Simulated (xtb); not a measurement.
## Run report: Si$_{2}$NH$_{5}$Br (charge −1), geometry relaxation (part 1 of 2)

System: Si$_{2}$NH$_{5}$Br, charge −1.
Method: GFN1-xTB (xtb 6.7.1).

The run did not end well. The geometry is that of the parent species in another charge or spin state.

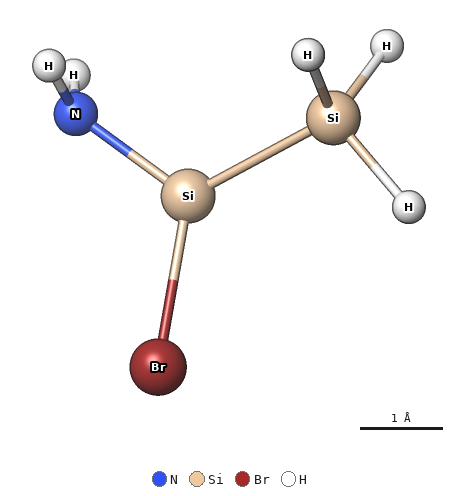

*The starting structure (ball-and-stick view, seen at a tilt).*

Bond lengths as drawn: Br–Si 2.20 Å, H–N 1.03 to 1.05 Å, H–Si 1.48 Å, N–Si 1.74 Å and Si–Si 2.19 Å.

## Input file
```python
from pathlib import Path
import subprocess as sp
from rdkit import Chem
from rdkit.Chem import AllChem

smiles = "N[Si]([SiH3])Br"
m = Chem.AddHs(Chem.MolFromSmiles(smiles))
params = AllChem.ETKDGv3()
params.randomSeed = 394
AllChem.EmbedMolecule(m, params)
Path("mol.xyz").write_text(Chem.MolToXYZBlock(m))

cmd = ["xtb", "mol.xyz", "--ohess", "extreme", "--gfn", "1", "-c", "-1", "-I", "xcontrol"]
with open("xtb.out", "w") as log:
    sp.run(cmd, stdout=log, stderr=sp.DEVNULL)
print(open("xtb.out").read())
```

## File xcontrol
```
$thermo
   scale=0.99
$end
```

## File mol.xyz
```
9

N     -1.933150   -0.044584   -0.055066
Si    -0.383778   -0.730001    0.341064
Si     1.406288    0.332612   -0.334623
Br    -0.216380   -1.904427    2.194856
H     -2.340683   -0.281612   -0.971340
H     -2.057579    0.956906    0.223755
H      1.416755    1.744354    0.112048
H      2.561200   -0.349031    0.296882
H      1.547326    0.275783   -1.807577
```

Hardware: 1 thread of Arm Neoverse V2, 24 GiB of memory available, shared host.

Launch command:
```bash
python run_xtb.py
```

## Output
```
* xtb version 6.7.1
   ID    Z sym.   atoms
    1    7 N      1
    2   14 Si     2, 3
    3   35 Br     4
    4    1 H      5-9

           -------------------------------------------------
          |                Calculation Setup                |
           -------------------------------------------------

          program call               : xtb mol.xyz --ohess extreme --gfn 1 -c -1 -I xcontrol
          coordinate file            : mol.xyz
          omp threads                :                     1

           -------------------------------------------------
          |                 G F N 1 - x T B                 |
           -------------------------------------------------

      * Hamiltonian:
        H0-scaling (s, p, d)           1.850000    2.250000    2.000000
        zeta-weighting                 0.000000
      * Dispersion:
        s8                             2.400000
        a1                             0.630000
        a2                             5.000000
        s9                             0.000000
      * Repulsion:
        kExp                           1.500000
        rExp                           1.000000
      * Coulomb:
        alpha                          2.000000
        third order                    atomic
        anisotropic                    false
      * Halogen bond correction:
        rad-scale                      1.300000
        damping                        0.440000

          ...................................................
          :                      SETUP                      :
          :.................................................:
          :  # basis functions                  44          :
          :  # atomic orbitals                  41          :
          :  # shells                           21          :
          :  # electrons                        26          :
          :  # halogen bonds                     1          :
          :  max. iterations                   250          :
          :  Hamiltonian                  GFN1-xTB          :
          :  restarted?                      false          :
          :  GBSA solvation                  false          :
          :  PC potential                    false          :
          :  electronic temp.          300.0000000     K    :
          :  accuracy                    1.0000000          :
          :  -> integral cutoff          0.2500000E+02      :
          :  -> integral neglect         0.1000000E-07      :
          :  -> SCF convergence          0.1000000E-05 Eh   :
          :  -> wf. convergence          0.2000000E-04 e    :
          :  Broyden damping             0.4000000          :
          :  net charge                         -1          :
          :  unpaired electrons                  0          :
          ...................................................

 iter      E             dE          RMSdq      gap      omega  full diag
   1    -11.6625868 -0.116626E+02  0.143E+01    0.64       0.0  T
   2     39.9715487  0.516341E+02  0.343E+01    0.94       1.0  T
   3    -13.7835403 -0.537551E+02  0.537E+00    2.48       1.0  T
   4    -13.7481664  0.353739E-01  0.345E+00    2.32       1.0  T
   5    -13.6615339  0.866325E-01  0.257E+00    2.20       1.0  T
   6    -13.7811140 -0.119580E+00  0.220E+00    2.69       1.0  T
   7    -13.7804183  0.695750E-03  0.232E+00    2.60       1.0  T
   8    -13.7601448  0.202735E-01  0.275E+00    2.18       1.0  T
   9    -13.7858579 -0.257131E-01  0.246E+00    2.42       1.0  T
  10    -13.7835400  0.231793E-02  0.252E+00    2.38       1.0  T
  11    -78.4684069 -0.646849E+02  0.274E+01    0.20       1.0  T
  12    -73.0293354  0.543907E+01  0.265E+01    0.23       1.0  T
  13   -114.8382101 -0.418089E+02  0.327E+01    0.23       1.0  T
  14    -94.5681938  0.202700E+02  0.298E+01    0.14       1.0  T
  15    -30.4407135  0.641275E+02  0.161E+01    1.07       1.0  T
  16    -26.8247748  0.361594E+01  0.139E+01    1.40       1.0  T
  17   -110.4481900 -0.836234E+02  0.307E+01    0.19       1.0  T
  18   -119.2295615 -0.878137E+01  0.317E+01    0.17       1.0  T
  19    -24.5170120  0.947125E+02  0.126E+01    1.58       1.0  T
  20   -120.2371445 -0.957201E+02  0.317E+01    0.21       1.0  T
  21   -125.3183400 -0.508120E+01  0.323E+01    0.21       1.0  T
  22   -163.7400757 -0.384217E+02  0.360E+01    0.27       1.0  T
  23   -220.7352221 -0.569951E+02  0.403E+01    2.00       1.0  T
  24   -220.9121730 -0.176951E+00  0.405E+01    1.74       1.0  T
  25   -234.6174863 -0.137053E+02  0.425E+01    0.36       1.0  T
  26   -236.2976174 -0.168013E+01  0.426E+01    0.43       1.0  T
  27   -234.6325171  0.166510E+01  0.424E+01    0.37       1.0  T
  28   -244.3335881 -0.970107E+01  0.434E+01    0.96       1.0  T
  29   -249.3304254 -0.499684E+01  0.431E+01    1.09       1.0  T
  30   -247.9995886  0.133084E+01  0.436E+01    1.06       1.0  T
  31   -247.8076602  0.191928E+00  0.439E+01    1.04       1.0  T
  32   -247.6329308  0.174729E+00  0.435E+01    1.05       1.0  T
  33   -248.2856261 -0.652695E+00  0.427E+01    1.03       1.0  T
  34   -249.4674136 -0.118179E+01  0.423E+01    1.03       1.0  T
  35   -250.0753937 -0.607980E+00  0.419E+01    1.00       1.0  T
  36   -250.4740005 -0.398607E+00  0.418E+01    1.04       1.0  T
  37   -250.8808670 -0.406866E+00  0.418E+01    1.09       1.0  T
  38   -251.1467629 -0.265896E+00  0.418E+01    1.12       1.0  T
  39   -251.0891352  0.576278E-01  0.418E+01    1.12       1.0  T
  40   -250.8895348  0.199600E+00  0.418E+01    1.09       1.0  T
  41   -251.2093412 -0.319806E+00  0.417E+01    1.11       1.0  T
  42   -255.8398892 -0.463055E+01  0.392E+01    1.18       1.0  T
  43   -260.3077560 -0.446787E+01  0.344E+01    0.31       1.0  T
  44   -256.7909178  0.351684E+01  0.334E+01    0.04       1.0  T
  45   -257.0310094 -0.240092E+00  0.332E+01    0.19       1.0  T
  46   -257.7026891 -0.671680E+00  0.336E+01    0.11       1.0  T
  47   -255.9805597  0.172213E+01  0.338E+01    0.16       1.0  T
  48   -251.3698330  0.461073E+01  0.349E+01    0.38       1.0  T
  49   -257.6145678 -0.624473E+01  0.352E+01    0.73       1.0  T
  50   -254.1125323  0.350204E+01  0.334E+01    0.14       1.0  T
  51   -255.5032561 -0.139072E+01  0.334E+01    0.06       1.0  T
  52   -258.2901356 -0.278688E+01  0.340E+01    0.37       1.0  T
  53   -257.3740945  0.916041E+00  0.336E+01    0.10       1.0  T
  54   -257.4234705 -0.493759E-01  0.339E+01    0.14       1.0  T
  55   -258.4315719 -0.100810E+01  0.339E+01    0.28       1.0  T
  56   -259.1639666 -0.732395E+00  0.340E+01    0.33       1.0  T
  57   -259.6279771 -0.464011E+00  0.338E+01    0.27       1.0  T
  58   -259.9228026 -0.294826E+00  0.334E+01    0.27       1.0  T
  59   -259.6259772  0.296825E+00  0.334E+01    0.21       1.0  T
  60   -258.9226330  0.703344E+00  0.335E+01    0.11       1.0  T
  61   -258.2866044  0.636029E+00  0.335E+01    0.07       1.0  T
  62   -258.0757392  0.210865E+00  0.336E+01    0.06       1.0  T
  63   -258.1026732 -0.269340E-01  0.336E+01    0.06       1.0  T
  64   -258.2186556 -0.115982E+00  0.335E+01    0.07       1.0  T
  65   -258.3025698 -0.839142E-01  0.335E+01    0.08       1.0  T
  66   -258.2175837  0.849861E-01  0.333E+01    0.13       1.0  T
  67   -257.6411561  0.576428E+00  0.329E+01    0.22       1.0  T
  68   -258.4321942 -0.791038E+00  0.319E+01    0.32       1.0  T
  69   -259.0954710 -0.663277E+00  0.300E+01    0.49       1.0  T
  70   -259.8310363 -0.735565E+00  0.287E+01    0.47       1.0  T
  71   -261.0642073 -0.123317E+01  0.283E+01    0.13       1.0  T
  72   -261.9509592 -0.886752E+00  0.288E+01    0.22       1.0  T
  73   -261.5950928  0.355866E+00  0.306E+01    0.58       1.0  T
  74   -261.0362468  0.558846E+00  0.316E+01    0.90       1.0  T
  75   -261.4566568 -0.420410E+00  0.310E+01    0.46       1.0  T
  76   -261.2444118  0.212245E+00  0.314E+01    0.65       1.0  T
  77   -261.5592113 -0.314800E+00  0.309E+01    0.29       1.0  T
  78   -261.4123940  0.146817E+00  0.310E+01    0.52       1.0  T
  79   -261.4797993 -0.674053E-01  0.310E+01    0.43       1.0  T
  80   -261.4160326  0.637667E-01  0.311E+01    0.46       1.0  T
  81   -261.4326359 -0.166032E-01  0.310E+01    0.44       1.0  T
  82   -261.4280784  0.455750E-02  0.310E+01    0.44       1.0  T
  83   -261.4111101  0.169682E-01  0.311E+01    0.47       1.0  T
  84   -261.5126369 -0.101527E+00  0.310E+01    0.41       1.0  T
  85   -261.7602769 -0.247640E+00  0.302E+01    0.13       1.0  T
  86   -261.3786258  0.381651E+00  0.279E+01    0.17       1.0  T
  87   -262.3369222 -0.958296E+00  0.254E+01    0.23       1.0  T
  88   -262.2683811  0.685411E-01  0.260E+01    0.50       1.0  T
  89   -262.2036891  0.646920E-01  0.260E+01    0.56       1.0  T
  90   -262.1690610  0.346281E-01  0.258E+01    0.57       1.0  T
  91   -261.7746586  0.394402E+00  0.253E+01    0.45       1.0  T
  92   -261.6045211  0.170138E+00  0.249E+01    0.35       1.0  T
  93   -259.4448177  0.215970E+01  0.240E+01    0.34       1.0  T
  94   -259.4363343  0.848339E-02  0.238E+01    0.45       1.0  T
  95   -256.2801584  0.315618E+01  0.234E+01    0.75       1.0  T
  96   -258.3791432 -0.209898E+01  0.223E+01    0.57       1.0  T
  97   -256.4279648  0.195118E+01  0.215E+01    0.75       1.0  T
  98   -257.5918662 -0.116390E+01  0.205E+01    0.63       1.0  T
  99   -256.5159284  0.107594E+01  0.200E+01    0.75       1.0  T
 100   -257.5419442 -0.102602E+01  0.192E+01    0.63       1.0  T
 101   -256.9513608  0.590583E+00  0.188E+01    0.68       1.0  T
 102   -257.8220889 -0.870728E+00  0.181E+01    0.58       1.0  T
 103   -257.5528019  0.269287E+00  0.177E+01    0.59       1.0  T
 104   -258.5335529 -0.980751E+00  0.169E+01    0.50       1.0  T
 105   -258.8333950 -0.299842E+00  0.159E+01    0.43       1.0  T
 106   -260.7813599 -0.194796E+01  0.139E+01    0.33       1.0  T
 107   -262.0504526 -0.126909E+01  0.109E+01    0.22       1.0  T
 108   -262.6629979 -0.612545E+00  0.790E+00    0.12       1.0  T
 109   -262.7298043 -0.668064E-01  0.600E+00    0.12       1.0  T
 110   -263.2128654 -0.483061E+00  0.380E+00    0.12       1.0  T
 111   -263.3691782 -0.156313E+00  0.281E+00    0.04       1.0  T
 112   -263.4225736 -0.533955E-01  0.231E+00    0.10       1.0  T
 113   -263.2741879  0.148386E+00  0.322E+00    0.42       1.0  T
 114   -263.4494461 -0.175258E+00  0.165E+00    0.39       1.0  T
 115   -263.3711353  0.783108E-01  0.246E+00    1.11       1.0  T
 116   -263.4105086 -0.393734E-01  0.188E+00    0.87       1.0  T
 117   -263.4769226 -0.664140E-01  0.101E+00    0.98       1.0  T
 118   -263.4753319  0.159070E-02  0.876E-01    1.30       1.0  T
 119   -263.4721516  0.318028E-02  0.816E-01    1.43       1.0  T
 120   -263.4820861 -0.993444E-02  0.428E-01    1.50       1.0  T
 121   -263.4839585 -0.187248E-02  0.217E-01    1.60       1.0  T
 122   -263.4841730 -0.214440E-03  0.123E-01    1.66       1.0  T
 123   -263.4842268 -0.537792E-04  0.927E-02    1.68       1.0  T
 124   -263.4843508 -0.124064E-03  0.598E-02    1.69       1.0  T
 125   -263.4844150 -0.641308E-04  0.387E-02    1.69       1.0  T
 126   -263.4844291 -0.141634E-04  0.322E-02    1.69       1.0  T
 127   -263.4844330 -0.386949E-05  0.291E-02    1.69       1.1  T
 128   -263.4844355 -0.248164E-05  0.256E-02    1.68       1.3  T
 129   -263.4844370 -0.156929E-05  0.215E-02    1.68       1.6  T
 130   -263.4844380 -0.976812E-06  0.166E-02    1.68       2.0  T
 131   -263.4844389 -0.865073E-06  0.106E-02    1.67       3.1  T
 132   -263.4844394 -0.535040E-06  0.486E-03    1.67       6.9  T
 133   -263.4844396 -0.173145E-06  0.153E-03    1.66      21.8  T
 134   -263.4844396 -0.384132E-07  0.855E-04    1.66      39.0  T
 135   -263.4844396 -0.982430E-08  0.455E-04    1.66      73.3  T
 136   -263.4844396 -0.213043E-08  0.215E-04    1.66     154.8  T
 137   -263.4844396 -0.198554E-09  0.111E-04    1.66     301.5  T
 138   -263.4844396 -0.235161E-09  0.511E-05    1.66     652.7  T

   *** convergence criteria satisfied after 138 iterations ***

         #    Occupation            Energy/Eh            Energy/eV
      -------------------------------------------------------------
         1        2.0000          -72.7842375           -1980.5599
       ...           ...                  ...                  ...
         7        2.0000          -50.0533707           -1362.0215
         8        2.0000          -48.1090206           -1309.1131
         9        2.0000          -46.6650296           -1269.8201
        10        2.0000           -0.5563801             -15.1399
        11        2.0000           -0.5208993             -14.1744
        12        2.0000           -0.4501333             -12.2488
        13        2.0000           -0.4311631             -11.7325 (HOMO)
        14                         -0.3700154             -10.0686 (LUMO)
        15                         -0.3325328              -9.0487
        16                         -0.3132397              -8.5237
        17                         -0.2237441              -6.0884
        18                         -0.1551475              -4.2218
       ...                                ...                  ...
        41                         28.4993126             775.5058
      -------------------------------------------------------------
                  HL-Gap            0.0611477 Eh            1.6639 eV
             Fermi-level           -0.4005892 Eh          -10.9006 eV

 SCC (total)                   0 d,  0 h,  0 min,  0.055 sec
 SCC setup                      ...        0 min,  0.000 sec (  0.111%)
 Dispersion                     ...        0 min,  0.000 sec (  0.048%)
 classical contributions        ...        0 min,  0.000 sec (  0.014%)
 integral evaluation            ...        0 min,  0.002 sec (  3.290%)
 iterations                     ...        0 min,  0.051 sec ( 91.332%)
 molecular gradient             ...        0 min,  0.003 sec (  4.979%)
 printout                       ...        0 min,  0.000 sec (  0.207%)

         :::::::::::::::::::::::::::::::::::::::::::::::::::::
         ::                     SUMMARY                     ::
         :::::::::::::::::::::::::::::::::::::::::::::::::::::
         :: total energy            -263.378714353985 Eh    ::
         :: gradient norm            131.700885601989 Eh/a0 ::
         :: HOMO-LUMO gap              1.663914780162 eV    ::
         ::.................................................::
         :: SCC energy              -263.484439648546 Eh    ::
         :: -> electrostatic        -262.958870553691 Eh    ::
         :: repulsion energy           0.109512538016 Eh    ::
         :: dispersion energy         -0.003787243414 Eh    ::
         :: halogen bond corr.        -0.000000000041 Eh    ::
         :: add. restraining           0.000000000000 Eh    ::
         :: total charge              -1.000000000000 e     ::
         :::::::::::::::::::::::::::::::::::::::::::::::::::::

      -----------------------------------------------------------
     |                   =====================                   |
     |                        A N C O P T                        |
     |                   =====================                   |
     |               Approximate Normal Coordinate               |
     |                Rational Function Optimizer                |
      -----------------------------------------------------------

          ...................................................
          :                      SETUP                      :
          :.................................................:
          :   optimization level           extreme          :
          :   max. optcycles                   200          :
          :   ANC micro-cycles                  20          :
          :   degrees of freedom                21          :
          :.................................................:
          :   RF solver                   davidson          :
          :   write xtbopt.log                true          :
          :   linear?                        false          :
          :   energy convergence         0.5000000E-07 Eh   :
          :   grad. convergence          0.5000000E-04 Eh/α :
          :   maximum RF displ.          1.0000000          :
          :   Hlow (freq-cutoff)         0.1000000E-01      :
          :   Hmax (freq-cutoff)         5.0000000          :
          :   S6 in model hess.         20.0000000          :
          ...................................................

generating ANC from exact Hessian ...
Using Lindh-Hessian (1995)
 Shifting diagonal of input Hessian by    1.0158834319894150E-002
 Lowest  eigenvalues of input Hessian
    0.010000    0.000000    0.000000    0.000000    0.000000    0.000000
    0.000000    0.011493    0.011874    0.013118    0.014141    0.015177
    0.016492    0.026437    0.029992    0.030396    0.076160    0.096699
 Highest eigenvalues
    0.365403    0.544647    0.554082    0.598168    1.270347    1.378336

........................................................................
.............................. CYCLE    1 ..............................
........................................................................

 iter      E             dE          RMSdq      gap      omega  full diag
   1   -263.4844396 -0.263484E+03  0.273E-05    1.66       0.0  T
   2   -263.4844396  0.189289E-10  0.247E-05    1.66    1351.6  T
   3   -263.4844396 -0.202363E-10  0.230E-05    1.66    1450.6  T
     SCC iter.                  ...        0 min,  0.001 sec
     gradient                   ...        0 min,  0.003 sec
 * total energy  :  -263.3787144 Eh     change       -0.2097522E-10 Eh
   gradient norm :   131.7009436 Eh/α   predicted     0.0000000E+00 (-100.00%)
   displ. norm   :     0.9991735 α      lambda       -0.1315920E+03
   maximum displ.:     0.6152126 α      in ANC's #12, #16, #13, ...
```

The xtb run behind this (9 atoms in its input) lasted 0.3 s of wall time on one thread of Arm Neoverse V2. The machine was shared, so the time is rough.
